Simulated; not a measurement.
# The MoSi2N4 monolayer under a gate

Wanted: Fermi level and gate voltage of the MoSi2N4 monolayer as it is charged.

Program: an electronic-structure code. Level of theory: plane-wave DFT, PBE-D3(BJ), built-in PAW. Results are calculated unless marked as measured.

## 1. The structure

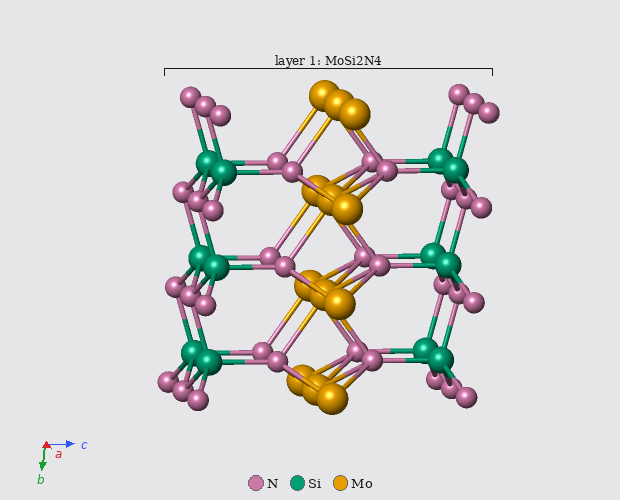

The cell as given, from the side, with the c axis across the page (nitrogen pink, silicon teal, molybdenum orange). 2×3×1 cells are drawn. Bonds to atoms that aren't drawn are left out. Some periodic images of atoms are drawn too.

The cell holds 7 atoms: 4 N, 2 Si and 1 Mo. Its edges and angles: a = 2.920 Å, b = 2.920 Å, c = 44.762 Å, α = 90.0°, β = 90.0°, γ = 120.0°. Vacuum lies along c.

As a file:

```cif
data_structure
_symmetry_space_group_name_H-M 'P 1'
_symmetry_Int_Tables_number 1
_cell_length_a 2.9200
_cell_length_b 2.9200
_cell_length_c 44.7618
_cell_angle_alpha 90.000
_cell_angle_beta 90.000
_cell_angle_gamma 120.000
_cell_volume 330.52
loop_
_atom_site_label
_atom_site_type_symbol
_atom_site_fract_x
_atom_site_fract_y
_atom_site_fract_z
_atom_site_occupancy
N1 N 0.00000 0.00000 0.42335 1
Si2 Si 0.33333 0.66667 0.43384 1
N3 N 0.33333 0.66667 0.47294 1
Mo4 Mo 0.00000 0.00000 0.50000 1
N5 N 0.33333 0.66667 0.52706 1
Si6 Si 0.33333 0.66667 0.56616 1
N7 N 0.00000 0.00000 0.57665 1
```

## 2. Relaxing the slab

The starting cell is a guess, so the in-plane lattice and the atoms are relaxed first, with the slab cut off from its images along the normal.

input.yaml

```yaml
crystal:
  lattice:
    - [2.92, 0.0, 0.0]
    - [-1.46, 2.5287941791, 0.0]
    - [0.0, 0.0, 44.7617906189]
  atoms:
    - { symbol: "N", position: [0.0, 0.0, 0.4233521434] }
    - { symbol: Si, position: [0.3333333333, 0.6666666667, 0.4338394871] }
    - { symbol: "N", position: [0.3333333333, 0.6666666667, 0.4729353314] }
    - { symbol: Mo, position: [0.0, 0.0, 0.5] }
    - { symbol: "N", position: [0.3333333333, 0.6666666667, 0.5270646686] }
    - { symbol: Si, position: [0.3333333333, 0.6666666667, 0.5661605129] }
    - { symbol: "N", position: [0.0, 0.0, 0.5766478566] }
  periodic: [true, true, false]
kpoints:
  mp_grid: { grid: [12, 12, 1] }
hamiltonian:
  xc: pbe
  dispersion: d3bj
scf:
  occupations: { method: fermi_dirac, width: 0.05 }
  convergence: { dr2_threshold: 1.0e-09 }
relax:
  f_tol: 0.004
  max_steps: 90
  cell: {}
output:
  write_potential: true
  write_density: true
  volumetric_format: npy
```

The run is started by

```sh
dft run input.yaml --threads 4 --pin off --max-ram 16384MiB --backend cpu --events-out ev --progress --plain --runs-dir out
```

Numbers of over 12 decimals in the logs are rounded to 6 here.

Log:

```text
Warning: relax.cell: scf.convergence.dr2_threshold = 1e-9 eV is looser than the 2.46201478023e-10 eV advised for a relaxation that steers and ends on the stress (1e-10 eV for each atom of the cell: 7, times the square of relax.cell.stress_2d_tol = 0.05 N/m over 16.9 Å (the atoms' height at the walk's start and 5 Å past either face), 2.965e-2 GPa, over a crystal's default 0.05). What an SCF threshold leaves in a stress goes as its square root, and in the free energy as the threshold itself, and one threshold admits the most on a small cell: [figures from the program's tests cut] Set scf.convergence.dr2_threshold to 2.46201478023e-10 eV or tighter. [rest of the remark cut]
Engine: dft, aarch64-unknown-linux-gnu
Pseudopotentials: kind: paw
Pseudopotential: N, paw, valence charge 5, recommended cutoff 420 eV (normal), N.paw
Pseudopotential: Si, paw, valence charge 4, recommended cutoff 420 eV (normal), Si.paw
Pseudopotential: Mo, paw, valence charge 14, recommended cutoff 420 eV (normal), Mo.paw
Functional definition: PBE
  parameter kappa = 0.804
  parameter beta = 0.066725
  exchange = pbe_x(kappa = kappa, mu = beta*pi^2/3)
  correlation = pbe_c(beta = beta)
Crystal: 7 atoms, lattice volume = 330.525 Å³
Basis set: ecut = 420 eV, 6413 PW (Γ), exchange–correlation on 40×40×600 points (8 copies of the dense FFT grid, shifted against one another)
Bands: 28, of which v1, the nominal top of the filled ones, is band 21 counted from 1 (20 counted from 0)
Symmetry: 12 space group operations
Space group: P-6m2 (ITA 187), of the structure as read, at distance tolerance 6.9e-5 Å
k-points: 19 of 144 (time reversal used)
Non-local potential: N, projectors of the file, l = 0: 2, l = 1: 2, l = 2: 1
Non-local potential: Si, projectors of the file, l = 0: 2, l = 1: 2, l = 2: 2
Non-local potential: Mo, projectors of the file, l = 0: 3, l = 1: 2, l = 2: 2, l = 3: 1
PAW form: soft (Blöchl's): semilocal exchange-correlation on the pseudo side does not see the compensation charge
PAW one-centre angular grid: N, 110 points (default); XC on 64 Gauss nodes
PAW one-centre angular grid: Si, 110 points (default); XC on 64 Gauss nodes
PAW one-centre angular grid: Mo, 590 points (default); XC on 64 Gauss nodes
Initial density: superposition of atomic densities (neutral atoms: chi_scale 0, normalization atom), corrected by the library's trained network
Initial wavefunctions: pseudopotential atomic-orbital guess
Functional: x = pbe(κ = 0.804, μ = 0.219515), c = pbe(β = 0.066725)
SCF iter   1: F=—  HF=-7771.641689 eV  |F-HF|=—  |Δ(HF+E_count)|=         —  Δρ=2.78e-3  dr2=1.67e-2  ethr=1.77e-3  ⟨swp⟩=15.1  Hψ=4879  notcnv=0  defer=2
preconditioner: auto → Resta (q_TF=auto, 1.934 Å⁻¹)  ε∞=2.0  [insulator: Δε(μ)=1.559 eV  Ē_g=11.785 eV  σ=0.050 eV  W_gap=1.00  n_scr=26 (ndim 8)  ℏωp=11.9 eV  f_vac=0.767  D(μ)=0.00/eV (n_scr^D=0)  ε∞_Penn≈2.0  vacuum switching on, ρ_ref=1.0e-2 e/Å³]
SCF iter   2: F=—  HF=-7771.645073 eV  |F-HF|=—  |Δ(HF+E_count)|=   3.38e-3  Δρ=1.52e-3  dr2=4.30e-3  ethr=3.99e-5  ⟨swp⟩=4.2  Hψ=1662  notcnv=0  defer=32
SCF iter   3: F=—  HF=-7771.647286 eV  |F-HF|=—  |Δ(HF+E_count)|=   2.21e-3  Δρ=8.46e-4  dr2=2.75e-3  ethr=1.02e-5  ⟨swp⟩=3.4  Hψ=1079  notcnv=0  defer=32
SCF iter   4: F=—  HF=-7771.647829 eV  |F-HF|=—  |Δ(HF+E_count)|=   5.43e-4  Δρ=2.29e-4  dr2=1.95e-4  ethr=6.54e-6  ⟨swp⟩=2.6  Hψ=798  notcnv=0  defer=32
SCF iter   5: F=—  HF=-7771.647823 eV  |F-HF|=—  |Δ(HF+E_count)|=   5.53e-6  Δρ=6.65e-5  dr2=1.68e-5  ethr=4.65e-7  ⟨swp⟩=3.6  Hψ=1217  notcnv=0  defer=32
SCF iter   6: F=—  HF=-7771.647907 eV  |F-HF|=—  |Δ(HF+E_count)|=   8.34e-5  Δρ=3.08e-5  dr2=2.12e-6  ethr=3.99e-8  ⟨swp⟩=3.4  Hψ=1135  notcnv=0  defer=32
SCF iter   7: F=—  HF=-7771.647871 eV  |F-HF|=—  |Δ(HF+E_count)|=   3.62e-5  Δρ=5.47e-6  dr2=9.26e-8  ethr=5.05e-9  ⟨swp⟩=3.4  Hψ=1119  notcnv=0  defer=32
SCF iter   8: F=—  HF=-7771.647871 eV  |F-HF|=—  |Δ(HF+E_count)|=   7.61e-8  Δρ=1.64e-6  dr2=5.37e-9  ethr=2.21e-10  ⟨swp⟩=3.5  Hψ=1203  notcnv=0  defer=32
SCF iter   9: F=-7771.647871 eV  HF=-7771.647871 eV  |F-HF|=6.90e-10  |Δ(HF+E_count)|=   6.12e-9  Δρ=3.63e-7  dr2=4.56e-10  ethr=2.38e-12  ⟨swp⟩=13.6  Hψ=4891  notcnv=0
SCF 1 converged in 9 iterations: F = -7771.647871 eV  dr2 = 4.56e-10
  greatest PAW one-centre occupation: 0.998 electrons in one spin orbital (limit 2), on the Mo atom at site 3 (counted from 0), in its partial waves of l = 0
relax step   1: F+E_penalty+E_count = -7771.64787063 eV  Δ(F+E_penalty+E_count) = +0.000e0 eV  max|allowed force component| = 7.169e-1 eV/Å  Δτ_max = 0.0000 Å  P = -4.767 N/m  Ω = 330.525 Å³  fix = [c, alpha, beta]  reactions: c -0.000 N/m  (9 SCF iters, accepted)
Crystal: 7 atoms, lattice volume = 322.601 Å³
Basis set: ecut = 420 eV, 6293 PW (Γ), exchange–correlation on 40×40×600 points (8 copies of the dense FFT grid, shifted against one another)
Initial density: handed on by an earlier stage of this run
Initial wavefunctions: those handed on with the density
iter 1 solved again at ethr=6.36e-4 eV; its pass at ethr=3.10e-3 eV (dr2=2.67e-1 eV) is discarded
SCF iter   1: F=—  HF=-7771.804896 eV  |F-HF|=—  |Δ(HF+E_count)|=         —  Δρ=8.65e-3  dr2=2.58e-1  ethr=6.36e-4  ⟨swp⟩=2.1  Hψ=4973  notcnv=0
preconditioner: auto → Resta (q_TF=auto, 1.942 Å⁻¹)  ε∞=2.0  [insulator: Δε(μ)=2.261 eV  Ē_g=11.819 eV  σ=0.050 eV  W_gap=1.00  n_scr=26 (ndim 8)  ℏωp=12.1 eV  f_vac=0.762  D(μ)=0.00/eV (n_scr^D=0)  ε∞_Penn≈2.0  vacuum switching on, ρ_ref=1.0e-2 e/Å³]
SCF iter   2: F=—  HF=-7771.759725 eV  |F-HF|=—  |Δ(HF+E_count)|=   4.52e-2  Δρ=3.94e-3  dr2=6.01e-2  ethr=6.15e-4  ⟨swp⟩=4.6  Hψ=1119  notcnv=0  defer=3
SCF iter   3: F=—  HF=-7771.751990 eV  |F-HF|=—  |Δ(HF+E_count)|=   7.73e-3  Δρ=2.72e-3  dr2=2.69e-2  ethr=1.43e-4  ⟨swp⟩=4.6  Hψ=1423  notcnv=0  defer=32
SCF iter   4: F=—  HF=-7771.748420 eV  |F-HF|=—  |Δ(HF+E_count)|=   3.57e-3  Δρ=1.10e-3  dr2=2.79e-3  ethr=6.40e-5  ⟨swp⟩=3.3  Hψ=1012  notcnv=0  defer=32
SCF iter   5: F=—  HF=-7771.748123 eV  |F-HF|=—  |Δ(HF+E_count)|=   2.98e-4  Δρ=3.34e-4  dr2=2.05e-4  ethr=6.64e-6  ⟨swp⟩=3.6  Hψ=1147  notcnv=0  defer=32
SCF iter   6: F=—  HF=-7771.748130 eV  |F-HF|=—  |Δ(HF+E_count)|=   6.92e-6  Δρ=7.56e-5  dr2=9.40e-6  ethr=4.88e-7  ⟨swp⟩=3.4  Hψ=1149  notcnv=0  defer=32
SCF iter   7: F=—  HF=-7771.747939 eV  |F-HF|=—  |Δ(HF+E_count)|=   1.90e-4  Δρ=1.98e-5  dr2=8.40e-7  ethr=2.24e-8  ⟨swp⟩=3.1  Hψ=1141  notcnv=0  defer=32
SCF iter   8: F=—  HF=-7771.747897 eV  |F-HF|=—  |Δ(HF+E_count)|=   4.17e-5  Δρ=5.12e-6  dr2=5.24e-8  ethr=2.00e-9  ⟨swp⟩=3.4  Hψ=1189  notcnv=0  defer=32
[...]
relax step   3: F+E_penalty+E_count = -7771.75527164 eV  Δ(F+E_penalty+E_count) = -7.374e-3 eV  max|allowed force component| = 1.252e-1 eV/Å  Δτ_max = 0.0152 Å  P = -0.088 N/m  Ω = 323.102 Å³  energy of the carried Pulay correction = +4.937e-3 eV  fix = [c, alpha, beta]  reactions: c -0.000 N/m  (9 SCF iters, accepted)
[...]
relax step   4: F+E_penalty+E_count = -7771.75591502 eV  Δ(F+E_penalty+E_count) = -6.434e-4 eV  max|allowed force component| = 6.037e-2 eV/Å  Δτ_max = 0.0058 Å  P = -0.383 N/m  Ω = 323.201 Å³  energy of the carried Pulay correction = +4.870e-3 eV  fix = [c, alpha, beta]  reactions: c -0.000 N/m  (8 SCF iters, accepted)
[...]
relax step   5: F+E_penalty+E_count = -7771.75629895 eV  Δ(F+E_penalty+E_count) = -3.839e-4 eV  max|allowed force component| = 1.045e-3 eV/Å  Δτ_max = 0.0010 Å  P = +0.114 N/m  Ω = 322.854 Å³  energy of the carried Pulay correction = +5.104e-3 eV  fix = [c, alpha, beta]  reactions: c +0.000 N/m  (8 SCF iters, accepted)
[...]
relax step   6: F+E_penalty+E_count = -7771.75624545 eV  Δ(F+E_penalty+E_count) = +5.350e-5 eV  max|allowed force component| = 6.733e-4 eV/Å  Δτ_max = 0.0001 Å  P = +0.006 N/m  Ω = 322.945 Å³  energy of the carried Pulay correction = +5.043e-3 eV  fix = [c, alpha, beta]  reactions: c +0.000 N/m  (6 SCF iters, accepted)
[...]
relax step   7: F+E_penalty+E_count = -7771.75191588 eV  Δ(F+E_penalty+E_count) = +4.330e-3 eV  max|allowed force component| = 8.836e-4 eV/Å  Δτ_max = 0.0000 Å  P = -0.116 N/m  Ω = 322.945 Å³  fix = [c, alpha, beta]  reactions: c -0.000 N/m  stress off target by 1.16e-1 N/m on what of the cell is left free  SCF on the basis re-selected at this cell (its energy is not comparable with the rows above)  (6 SCF iters)
[...]
relax step   8: F+E_penalty+E_count = -7771.75199362 eV  Δ(F+E_penalty+E_count) = -7.774e-5 eV  max|allowed force component| = 1.289e-4 eV/Å  Δτ_max = 0.0003 Å  P = -0.001 N/m  Ω = 322.842 Å³  energy of the carried Pulay correction = +6.941e-5 eV  fix = [c, alpha, beta]  reactions: c -0.000 N/m  (6 SCF iters, accepted)
iter 1 solved again at ethr=1.77e-7 eV; its pass at ethr=3.10e-3 eV (dr2=7.43e-5 eV) is discarded
SCF iter   1: F=—  HF=-7771.751954 eV  |F-HF|=—  |Δ(HF+E_count)|=         —  Δρ=4.02e-6  dr2=2.48e-8  ethr=1.77e-7  ⟨swp⟩=6.9  Hψ=7969  notcnv=0
eigensolver tolerance schedule: the retry pair's looser diagonalisation over-reported the residual by 2997.96 of it (diagonalisation noise at 0.21 of the residual, at the tolerance the schedule requests for it); recorded, not acted on — ethr = c·dr2/N_el stays at c = 1.0e-1
preconditioner: auto → Resta (q_TF=auto, 1.942 Å⁻¹)  ε∞=2.0  [insulator: Δε(μ)=2.040 eV  Ē_g=11.821 eV  σ=0.050 eV  W_gap=1.00  n_scr=26 (ndim 8)  ℏωp=12.1 eV  f_vac=0.765  D(μ)=0.00/eV (n_scr^D=0)  ε∞_Penn≈2.0  vacuum switching on, ρ_ref=1.0e-2 e/Å³]
SCF iter   2: F=—  HF=-7771.751905 eV  |F-HF|=—  |Δ(HF+E_count)|=   4.93e-5  Δρ=2.19e-6  dr2=1.76e-8  ethr=5.90e-11  ⟨swp⟩=6.3  Hψ=2260  notcnv=0
SCF iter   3: F=—  HF=-7771.751905 eV  |F-HF|=—  |Δ(HF+E_count)|=   2.49e-9  Δρ=1.39e-6  dr2=3.55e-9  ethr=4.20e-11  ⟨swp⟩=2.7  Hψ=739  notcnv=0
SCF iter   4: F=—  HF=-7771.751905 eV  |F-HF|=—  |Δ(HF+E_count)|=  1.36e-10  Δρ=8.98e-7  dr2=1.48e-9  ethr=8.45e-12  ⟨swp⟩=2.5  Hψ=916  notcnv=0
SCF iter   5: F=-7771.751905 eV  HF=-7771.751905 eV  |F-HF|=1.98e-10  |Δ(HF+E_count)|=  6.18e-11  Δρ=2.58e-7  dr2=1.95e-10  ethr=2.38e-12  ⟨swp⟩=19.2  Hψ=5136  notcnv=0
SCF 9 converged in 5 iterations: F = -7771.751905 eV  dr2 = 1.95e-10
relax step   9: F+E_penalty+E_count = -7771.75190450 eV  Δ(F+E_penalty+E_count) = +8.911e-5 eV  max|allowed force component| = 1.250e-4 eV/Å  Δτ_max = 0.0000 Å  P = -0.002 N/m  Ω = 322.842 Å³  fix = [c, alpha, beta]  reactions: c -0.000 N/m  stress off target by 1.76e-3 N/m on what of the cell is left free  SCF on the basis re-selected at this cell (its energy is not comparable with the rows above)  (5 SCF iters)
basis re-selected at this cell: Δ(F+E_penalty+E_count) = +8.911e-5 eV, ΔP = -0.001 N/m vs the last step (what re-selecting the basis moved, of the pressure what is left beyond the Pulay correction that the steps carried, after the strain that the cell walked since its last selection, with what the two solves' SCF thresholds leave and, on support functions, any second-order correction that the steps lacked; it is no m [...]
WARN: The output density's exchange-correlation potential varies sharply where the density is thin. Do not read a vacuum level from v_tot or v_xc, or from such a field of the output density. On a cell that repeats whose density bears no net charge and no dipole along the vacuum's axis use v_es (v_loc + v_h of the components); under efield.dipole_correction with no amplitude use v_es + v_field, which holds any externa [...]
SCF converged after 5 iterations
Free energy (F): -7771.751905 eV
Harris-Foulkes:  -7771.751905 eV  (|F-HF|=1.98e-10)
Internal energy: -7771.751905 eV  (E = F + TS)
E sigma→0 (E₀):  -7771.751905 eV
Fermi energy:    -4.523392 eV
--- Per-component energies (eV) ---
  E_band       = -815.447754
  E_kinetic    = 1065.313524
  E_local      = -191213.112622  (includes V_loc(G=0)·N_el)
  E_nonlocal   = 371.674358
  E_hartree    = 94911.068668
  E_xc         = -539.917366
  E_vxc        = -635.808899  (∫ρ·V_xc dr)
  E_paw        = -4736.428403  (= ΣΔE_a)
  E_vpaw       = -225.652377  (= ΣTr[D̂ρ^β])
  E_aug_tail   = 0.000471  (compensation charges beyond the density's cutoff)
  E_ewald      = 92371.499424
  E_disp       = -1.849959  (pairwise vdW)
  E_smearing   = -0.000000  (= −TS)
  E_closure    = -0.000000  (closes the sum)
  Σ components = -7771.751905   (vs F -7771.751905, Δ=0.00e0)
--- Forces (eV/Å), atoms counted from 1 ---
  atom   1  N     -0.00000000     0.00000000    -0.00008271
  atom   2  Si    -0.00000000    -0.00000000    -0.00009726
  atom   3  N      0.00000000     0.00000000     0.00012504
  atom   4  Mo     0.00000000     0.00000000    -0.00000000
  atom   5  N      0.00000000     0.00000000    -0.00012504
  atom   6  Si    -0.00000000    -0.00000000     0.00009726
  atom   7  N     -0.00000000     0.00000000     0.00008271
  max |Σ_I F_I| component: 8.33e-16 eV/Å
--- 2D stress c σ (N/m, compression-positive) ---
       -0.001756       0.000000       0.000000
        0.000000      -0.001756      -0.000000
        0.000000      -0.000000      -0.000000
  P = ½ c Tr σ = -0.0018 N/m
--- Band table (eV; the first three rows and the last of 19) ---
  k-point 0: bands = [... 17 lower, -7.8457, -7.8457, -7.7853, -5.5450, -2.5638, -2.5638, -2.2638, -2.2638, ... 3 higher]
  k-point 1: bands = [... 17 lower, -8.1177, -7.9905, -7.5522, -5.6267, -2.7391, -2.5914, -2.3725, -2.0704, ... 3 higher]
  k-point 2: bands = [... 17 lower, -8.3705, -8.3445, -7.5920, -6.0012, -2.8406, -2.6475, -2.3489, -1.6015, ... 3 higher]
  k-point 18: bands = [... 17 lower, -9.5095, -7.5649, -6.8515, -5.8948, -3.5049, -2.1879, -1.3539, -0.3333, ... 3 higher]
  ° read free of the cell's end (the report's vacuum.weakly_bound_levels)
--- Relaxed structure (7 steps of the walk, 7 accepted, 2 SCFs on fresh bases) ---
  F+E_penalty+E_count = -7771.75190450 eV   max|allowed force component| = 1.250e-4 eV/Å   (the final SCF, on the basis selected at the relaxed cell)
  cell:  # Å, volume = 322.8415 Å³
    - [2.885863, 0, 0]
    - [-1.442931, 2.499230, 0]
    - [0, 0, 44.7617906189]
  atoms:
    - { symbol: N, position: [1.021368894097691e-17, -5.2076982917146794e-17, 0.421155] }
    - { symbol: Si, position: [0.333333, 0.666667, 0.432890] }
    - { symbol: N, position: [0.333333, 0.666667, 0.472004] }
    - { symbol: Mo, position: [1.0573552618554996e-17, -5.135725556199062e-17, 0.5] }
    - { symbol: N, position: [0.333333, 0.666667, 0.527996] }
    - { symbol: Si, position: [0.333333, 0.666667, 0.567110] }
    - { symbol: N, position: [1.0933416296133092e-17, -5.063752820683443e-17, 0.578845] }
```

It took 49 s on 4 threads of Arm Neoverse V1, shared host; peak memory 0.68 GiB; 3.1 min of CPU time.

Relaxation path:

```csv
step,energy less that of the first step (eV),largest force component (eV/Å),volume (Å³)
1,0.0000,0.7169,330.52
2,-0.1000,0.3417,322.60
3,-0.1074,0.1252,323.10
4,-0.1080,0.0604,323.20
5,-0.1084,0.0010,322.85
6,-0.1084,0.0007,322.94
7*,-0.1040,0.0009,322.94
8,-0.1041,0.0001,322.84
9*,-0.1040,0.0001,322.84
```

Relaxation steps marked * repeat the geometry before them on a plane-wave basis chosen anew for their cell, so energy and pressure can jump there.

Forces are held to the 12 operations that the run works with; a distortion that breaks them can't arise in this run.

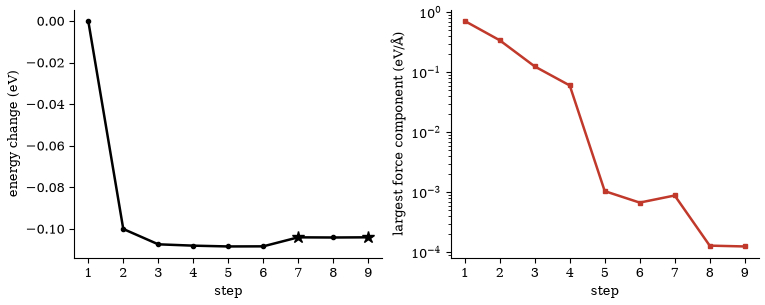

Energy and largest force along the relaxation. Stars mark steps on a basis chosen anew.

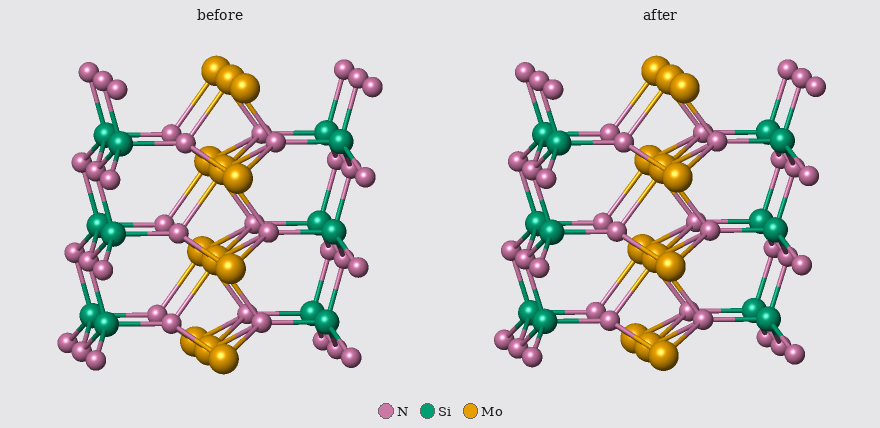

The structure before and after the relaxation, drawn at the same scale. Bonds to atoms that aren't drawn are left out.

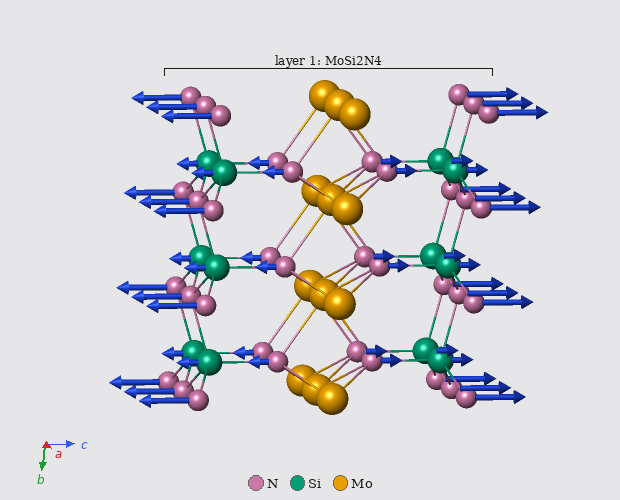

Displacements in the relaxation, exaggerated, measured against the changing cell; the longest in the cell stands for 0.10 Å. Bonds to atoms that aren't drawn are left out. 2×3×1 cells are drawn. Some periodic images of atoms are drawn too.

```csv
cell as run,before,after,change
a (Å),2.920,2.886,-1.2 %
b (Å),2.920,2.886,-1.2 %
```

The atoms that moved most (Å, along periodic axes as changes of fractional coordinates times the final cell, across vacuum about the mean position):

```csv
atom,dx,dy,dz,length
N7,0.000,0.000,0.098,0.098
N1,0.000,0.000,-0.098,0.098
Si6,0.000,0.000,0.043,0.043
Si2,0.000,0.000,-0.043,0.043
N5,0.000,0.000,0.042,0.042
N3,0.000,0.000,-0.042,0.042
```

The relaxed structure:

```xyz
7
Lattice="2.8859 0.0000 0.0000 -1.4429 2.4992 0.0000 0.0000 0.0000 44.7618" Properties=species:S:1:pos:R:3
N     0.0000    0.0000   18.8516
Si    0.0000    1.6662   19.3769
N     0.0000    1.6662   21.1277
Mo    0.0000    0.0000   22.3809
N     0.0000    1.6662   23.6341
Si    0.0000    1.6662   25.3849
N     0.0000    0.0000   25.9102
```

Numbers from this step:

```yaml
gap_on_the_k_mesh: 2.040 eV
```

The lattice constant a goes from 2.920 to 2.886 Å.

(Part 1 of 4 ends here.)

[Logs are printed without paths, hosts, clocks, repeated set-up lines and the standing remarks that a program may print on its own settings, such as how far it seeks lower states.]

[Hosts, paths, dates, database ids (printed as entryN), source tags and the programs' standing remarks are cut or masked in the printed files.]

[Maps of the electrostatic potential energy from the program leave out the sawtooth potential of an applied field or a dipole correction, so their vacuum need not be flat; planar profiles and work functions include it.]
